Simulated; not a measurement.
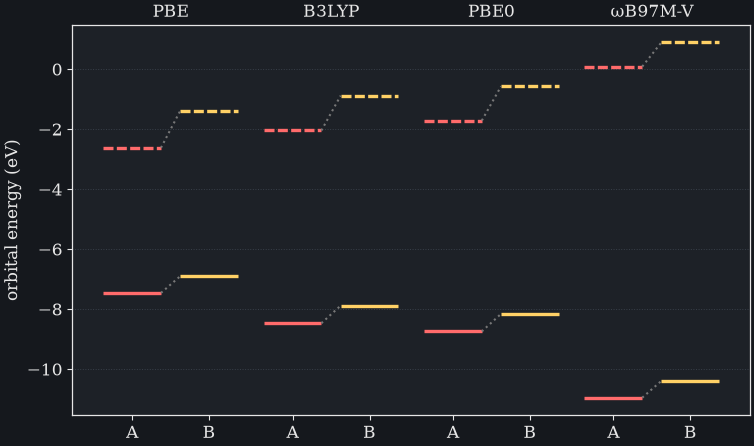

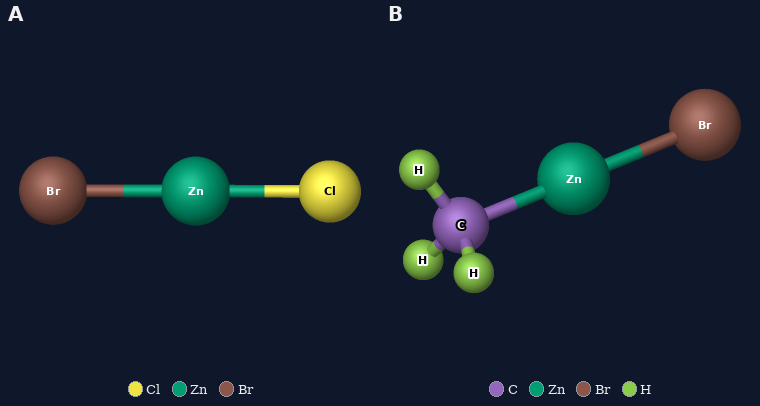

One change: A, ZnBrCl (SMILES [Cl][Zn][Br]), becomes B, CH₃BrZn (SMILES [CH3][Zn][Br]). Cl on Zn is replaced by CH₃. HOMO (solid) and LUMO (dashed) computed in def2-TZVPP at PBE0-D4/def2-TZVP geometries, both minima by their frequencies, gas phase. Empty levels above zero depend strongly on the basis.

> What does the change do to HOMO and LUMO?

PBE: the HOMO rises by 0.56 eV, the LUMO rises by 1.23 eV, and the separation goes from 4.84 to 5.51 eV. B3LYP: the HOMO rises by 0.59 eV, the LUMO rises by 1.16 eV, and the separation goes from 6.43 to 7.00 eV. PBE0: the HOMO rises by 0.59 eV, the LUMO rises by 1.14 eV, and the separation goes from 7.03 to 7.59 eV. ωB97M-V: the HOMO rises by 0.56 eV, the LUMO rises by 0.81 eV, and the separation goes from 11.04 to 11.29 eV.

> Do the functionals agree on the effect?

They agree on the direction for both levels; the HOMO shift lies between 0.56 and 0.59 eV and the LUMO shift between 0.81 and 1.23 eV, while the separations themselves differ by up to 6.2 eV between functionals.
